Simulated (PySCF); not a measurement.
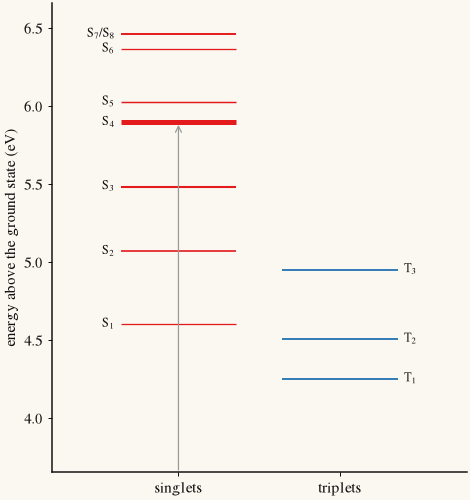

State diagram of C₅H₇Cl₂Ga, SMILES C=C[C]1([Ga]([Cl])[Cl])CC1, singlet. Vertical TDDFT excitations, B3LYP/def2-SVPD, PySCF, at a GFN2-xTB geometry (no frequency check), gas phase. Triplets in the Tamm-Dancoff approximation; only the lowest 8 singlets and 3 triplets were computed. Thicker singlet lines are brighter; the arrow marks the brightest. S0, at zero, lies below the range drawn. States within 0.01 eV of each other are merged, with their strengths summed.

What is the vertical gap between S1 and T1?

0.35 eV: S1 at 4.60 eV, T1 at 4.25 eV.

What character does the calculation give T1?

Mainly HOMO → LUMO+2 (63 %).

How many of the triplet levels drawn lie below S1?

2 of 3 (T1 4.25 eV, T2 4.51 eV, T3 4.95 eV; S1 4.60 eV).

Caveats: the tight-binding geometry is rougher than a DFT one and adds to the error; one conformer of a flexible molecule; core orbitals are frozen in the response.

Time and hardware: the TDDFT B3LYP/def2-SVPD run behind this (15 atoms in its input) took 1.9 min of wall time on one thread of Intel Xeon at 2.7 GHz, with a peak memory of 0.99 GiB. The host was shared with other jobs.
